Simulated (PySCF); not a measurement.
# Run report: Si$_{3}$N$_{2}$H$_{8}$, geometry relaxation

Si$_{3}$N$_{2}$H$_{8}$, computed with PBE0-D3(BJ)/def2-SVP geometry optimisation, gas phase (PySCF 2.14.0).

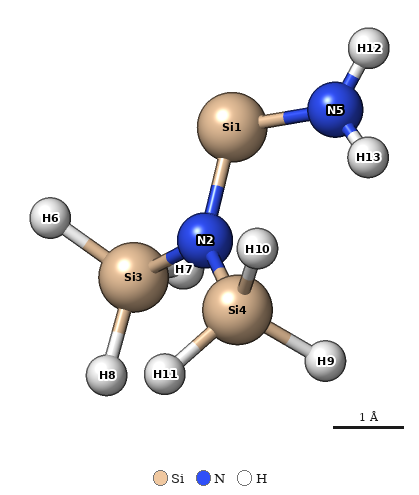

*The input geometry (ball-and-stick view, seen at a tilt; atoms are numbered from 1 in the order of the input).*

Bond lengths as drawn: H–N 1.01 Å, H–Si 1.43 to 1.50 Å and N–Si 1.71 to 1.73 Å.

### Input file
```
{"job": {"xc": "PBE0", "basis": "def2-SVP", "d3": "d3bj", "grid": 2, "kind": "geom", "shake": 0.01}, "charge": 0, "multiplicity": 1}
Si    -0.329645     1.666799     0.003374
N      0.331475     0.083451    -0.107035
Si     1.981727     0.268784     0.365337
Si    -0.362119    -1.418713    -0.533953
N     -2.020563     1.352628     0.199605
H      2.641072     1.198118    -0.564183
H      2.043062     0.829619     1.728895
H      2.679038    -1.027934     0.361573
H     -0.914905    -2.089435     0.689882
H     -1.491338    -1.145954    -1.458308
H      0.610785    -2.254865    -1.168320
H     -2.714750     2.078565     0.243974
H     -2.443629     0.441563     0.246562
```

The first line tells a small driver script what to run in PySCF; the rest is the geometry in Å.

Machine: 1 CPU thread, shared host.

Run as:
```bash
OMP_NUM_THREADS=1 python <driver script> task.json out
```

### Log
```
step   0  E = -981.99166246  max force = 0.026262
step   1  E = -982.00066810  max force = 0.007954
step   2  E = -982.00169868  max force = 0.001680
step   3  E = -982.00204334  max force = 0.002337
step   4  E = -982.00220154  max force = 0.001841
step   5  E = -982.00224932  max force = 0.000868
step   6  E = -982.00226266  max force = 0.000493
step   7  E = -982.00227047  max force = 0.000380
optimisation converged
```

### Trajectory as extended XYZ (Å, eV, eV/Å), 8 frames, from step=0 to step=7
```
13
Properties=species:S:1:pos:R:3:forces:R:3 step=0 energy=-26721.35419
Si   -0.3296    1.6668    0.0034   -1.2839   1.3040   0.0735
N     0.3315    0.0834   -0.1070    0.2530  -0.0316  -0.0475
Si    1.9817    0.2688    0.3653    0.8557   0.0624   0.2349
Si   -0.3621   -1.4187   -0.5340   -1.3504  -0.1277   0.5644
N    -2.0206    1.3526    0.1996    0.6860   0.0151  -0.1596
H     2.6411    1.1981   -0.5642    0.3575   0.2444  -0.2158
H     2.0431    0.8296    1.7289    0.1812   0.1012   0.3528
H     2.6790   -1.0279    0.3616    0.1197  -0.4406  -0.0453
H    -0.9149   -2.0894    0.6899   -0.0046  -0.1593  -0.1173
H    -1.4913   -1.1460   -1.4583   -0.1758  -0.0794  -0.1418
H     0.6108   -2.2549   -1.1683    0.8205  -0.7989  -0.5351
H    -2.7147    2.0786    0.2440   -0.1866   0.3775   0.0139
H    -2.4436    0.4416    0.2466   -0.2723  -0.4671   0.0229
13
Properties=species:S:1:pos:R:3:forces:R:3 step=1 energy=-26721.59925
Si   -0.4459    1.7348   -0.0014   -0.2010   0.3800   0.0826
N     0.3610    0.1694   -0.0731    0.0361  -0.0298   0.0132
Si    2.0593    0.2602    0.3733    0.1133   0.1651   0.0282
Si   -0.3685   -1.3568   -0.4977   -0.4090  -0.0103   0.1874
N    -2.1071    1.3077    0.1628    0.1577  -0.1330  -0.0852
H     2.7877    1.1687   -0.5544    0.1054   0.0226  -0.0547
H     2.2105    0.7974    1.7557    0.0559  -0.0152   0.0749
H     2.6587   -1.1015    0.3251   -0.0142  -0.1046  -0.0342
H    -0.9210   -2.0666    0.7015    0.0155  -0.0434  -0.0236
H    -1.5111   -1.1060   -1.4254   -0.0191  -0.0120  -0.0324
H     0.6166   -2.2275   -1.1599    0.2506  -0.2467  -0.1565
H    -2.8216    2.0267    0.1812   -0.0052   0.0295  -0.0020
H    -2.5084    0.3761    0.2198   -0.0859  -0.0022   0.0023
13
Properties=species:S:1:pos:R:3:forces:R:3 step=2 energy=-26721.62729
Si   -0.4781    1.7613    0.0960   -0.0431   0.0534   0.0606
N     0.3607    0.2045   -0.0151    0.0637  -0.0133   0.0004
Si    2.0831    0.2637    0.3721    0.0048   0.0360  -0.0138
Si   -0.3785   -1.3258   -0.4502   -0.0349  -0.0864   0.0358
N    -2.1309    1.2796    0.1112    0.0668   0.0282  -0.0306
H     2.8169    1.1725   -0.5601    0.0033  -0.0137   0.0036
H     2.3164    0.7426    1.7687   -0.0063  -0.0073  -0.0095
H     2.6295   -1.1214    0.2522    0.0015   0.0005  -0.0108
H    -0.8923   -2.0737    0.7427    0.0169   0.0039  -0.0121
H    -1.5470   -1.0694   -1.3467    0.0235  -0.0225  -0.0145
H     0.6061   -2.1907   -1.1625    0.0005  -0.0168  -0.0084
H    -2.8491    1.9957    0.1227   -0.0433  -0.0220   0.0143
H    -2.5266    0.3437    0.0764   -0.0533   0.0598  -0.0151
13
Properties=species:S:1:pos:R:3:forces:R:3 step=3 energy=-26721.63667
Si   -0.4870    1.7498    0.1920    0.0345  -0.0670   0.0285
N     0.3527    0.1895    0.0247   -0.0976   0.0388  -0.0308
Si    2.0861    0.2669    0.3683   -0.0059  -0.0404  -0.0160
Si   -0.3712   -1.3521   -0.4234    0.1202  -0.0259   0.0144
N    -2.1492    1.3153    0.0818    0.0437  -0.0122  -0.0124
H     2.7929    1.2004   -0.5623   -0.0254  -0.0174   0.0174
H     2.3560    0.7096    1.7708   -0.0192   0.0024  -0.0233
H     2.6376   -1.1124    0.1957    0.0085   0.0289   0.0016
H    -0.8442   -2.1327    0.7639    0.0087   0.0220   0.0035
H    -1.5578   -1.1126   -1.3002    0.0041   0.0129  -0.0095
H     0.6197   -2.1930   -1.1695   -0.0796   0.0649   0.0390
H    -2.8486    2.0494    0.1249    0.0072   0.0029   0.0067
H    -2.5768    0.4044   -0.0593    0.0008  -0.0101  -0.0190
13
Properties=species:S:1:pos:R:3:forces:R:3 step=4 energy=-26721.64098
Si   -0.4915    1.7358    0.2766    0.0341  -0.0947   0.0087
N     0.3460    0.1812    0.0576   -0.0604   0.0315  -0.0430
Si    2.0855    0.2666    0.3650   -0.0105  -0.0483  -0.0006
Si   -0.3734   -1.3603   -0.3970    0.0865   0.0298   0.0187
N    -2.1455    1.3217    0.0508   -0.0358   0.0292   0.0050
H     2.7635    1.2217   -0.5628   -0.0094  -0.0020   0.0025
H     2.3787    0.6869    1.7684   -0.0090   0.0086  -0.0032
H     2.6477   -1.1023    0.1541    0.0074   0.0137   0.0031
H    -0.8085   -2.1598    0.7906   -0.0015   0.0135   0.0090
H    -1.5802   -1.1181   -1.2451   -0.0005  -0.0056  -0.0116
H     0.6024   -2.1804   -1.1800   -0.0453   0.0410   0.0181
H    -2.8416    2.0570    0.1224    0.0115   0.0047   0.0005
H    -2.5730    0.4327   -0.1931    0.0329  -0.0212  -0.0070
13
Properties=species:S:1:pos:R:3:forces:R:3 step=5 energy=-26721.64228
Si   -0.4936    1.7279    0.3068    0.0196  -0.0193   0.0144
N     0.3437    0.1802    0.0638   -0.0191   0.0129  -0.0383
Si    2.0839    0.2635    0.3634    0.0035  -0.0055   0.0130
Si   -0.3734   -1.3597   -0.3887    0.0084   0.0137   0.0224
N    -2.1433    1.3231    0.0413   -0.0446   0.0119   0.0025
H     2.7537    1.2253   -0.5626    0.0020   0.0007  -0.0043
H     2.3790    0.6807    1.7670   -0.0008   0.0041   0.0020
H     2.6523   -1.1008    0.1439   -0.0026  -0.0005   0.0019
H    -0.7930   -2.1603    0.8034   -0.0050   0.0020   0.0022
H    -1.5886   -1.1219   -1.2270   -0.0005  -0.0089  -0.0054
H     0.5934   -2.1708   -1.1848    0.0004  -0.0013  -0.0093
H    -2.8427    2.0543    0.1223    0.0152   0.0046   0.0002
H    -2.5612    0.4409   -0.2414    0.0236  -0.0143  -0.0012
13
Properties=species:S:1:pos:R:3:forces:R:3 step=6 energy=-26721.64264
Si   -0.4921    1.7267    0.3115   -0.0017   0.0037   0.0115
N     0.3431    0.1809    0.0585    0.0034   0.0054  -0.0253
Si    2.0823    0.2637    0.3632    0.0090   0.0040   0.0101
Si   -0.3736   -1.3593   -0.3896   -0.0100  -0.0010   0.0144
N    -2.1416    1.3231    0.0423   -0.0189   0.0064   0.0020
H     2.7547    1.2234   -0.5630    0.0033  -0.0013  -0.0032
H     2.3718    0.6850    1.7668    0.0017   0.0017   0.0006
H     2.6513   -1.1008    0.1488   -0.0024  -0.0053   0.0019
H    -0.7906   -2.1566    0.8057   -0.0028  -0.0010  -0.0012
H    -1.5905   -1.1274   -1.2275   -0.0011  -0.0008  -0.0002
H     0.5908   -2.1704   -1.1876    0.0108  -0.0092  -0.0088
H    -2.8411    2.0534    0.1260    0.0007  -0.0021  -0.0017
H    -2.5544    0.4408   -0.2479    0.0080  -0.0005  -0.0002
13
Properties=species:S:1:pos:R:3:forces:R:3 step=7 energy=-26721.64285
Si   -0.4935    1.7270    0.3164   -0.0098   0.0196   0.0095
N     0.3433    0.1842    0.0533    0.0124  -0.0016  -0.0099
Si    2.0822    0.2636    0.3632    0.0020   0.0079   0.0036
Si   -0.3728   -1.3574   -0.3901   -0.0130  -0.0117  -0.0028
N    -2.1425    1.3231    0.0430    0.0052  -0.0066  -0.0002
H     2.7608    1.2172   -0.5651    0.0018  -0.0029  -0.0017
H     2.3684    0.6898    1.7660    0.0013   0.0012  -0.0007
H     2.6471   -1.1039    0.1559   -0.0018  -0.0034   0.0030
H    -0.7876   -2.1521    0.8077    0.0002  -0.0023  -0.0018
H    -1.5914   -1.1298   -1.2269   -0.0002   0.0028   0.0024
H     0.5903   -2.1692   -1.1899    0.0068  -0.0057  -0.0004
H    -2.8456    2.0494    0.1296   -0.0005   0.0013  -0.0003
H    -2.5486    0.4406   -0.2558   -0.0044   0.0014  -0.0008
```

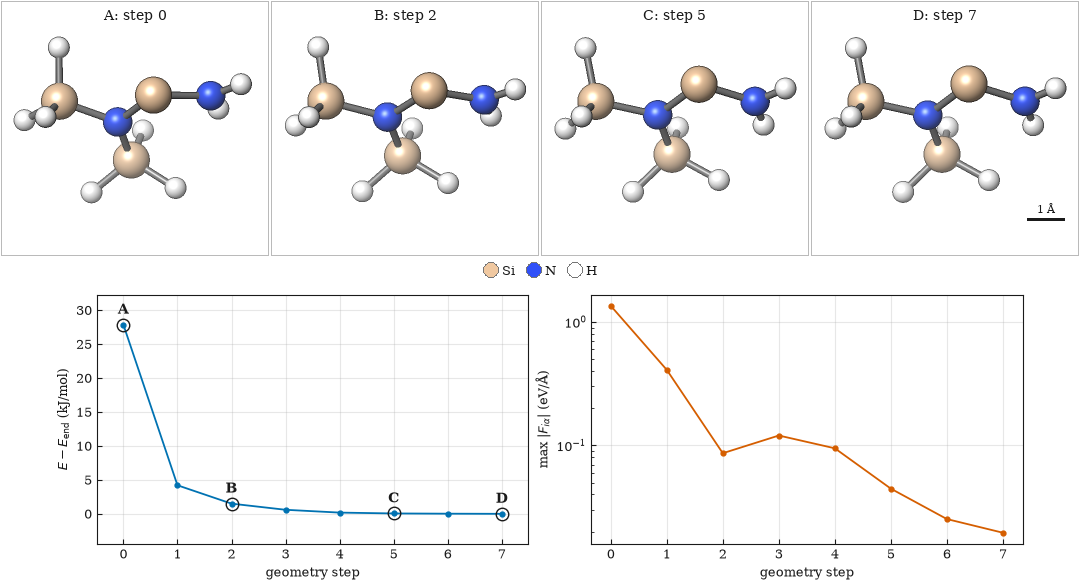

*Frames of the relaxation (ball-and-stick view, seen at a tilt) above the curves, on which the letters mark them (steps are counted from 0).*

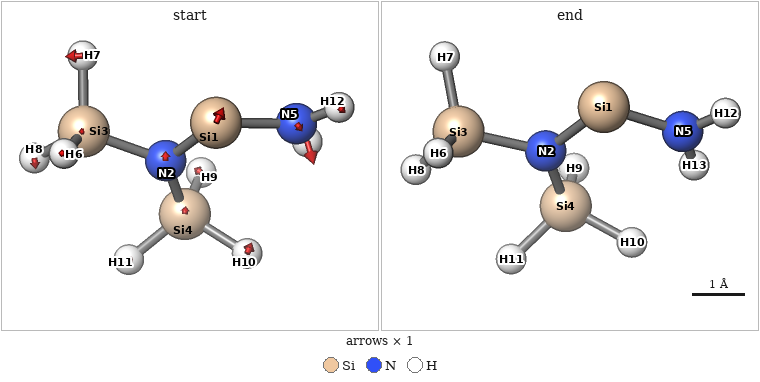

*Before (left) and after (right) the relaxation, at one scale (ball-and-stick view, seen at a tilt). The red arrows give the displacements, at true length.*

H13 moves most after the best rigid fit: 0.51 Å. Largest moves by element: H 0.51 Å, Si 0.36 Å, N 0.19 Å. Among the contacts that change: Si4–H11 1.431 → 1.492 Å, Si1–N2 1.719 → 1.775 Å, N2–Si4 1.709 → 1.757 Å, N2–Si3 1.727 → 1.768 Å. Among the angles that change: Si1–N2–Si3 104.5° → 113.5°, Si1–N2–Si4 132.0° → 127.5°, Si3–N2–Si4 123.4° → 119.0°. Over 7 geometry steps the energy falls by 27.9 kJ/mol. Largest force component: 1.4 eV/Å at the start, 0.02 eV/Å at the end. (Atoms are counted from 1 in the order of the input.)

### Key numbers

- outcome: converged
- total energy: −982.002270 hartree
- dipole moment: 1.97 D
- point group: C1
- wall time: 1.7 min
- peak memory: 0.59 GiB

Hardware: one thread of Arm Neoverse N1. The machine was shared with other jobs.
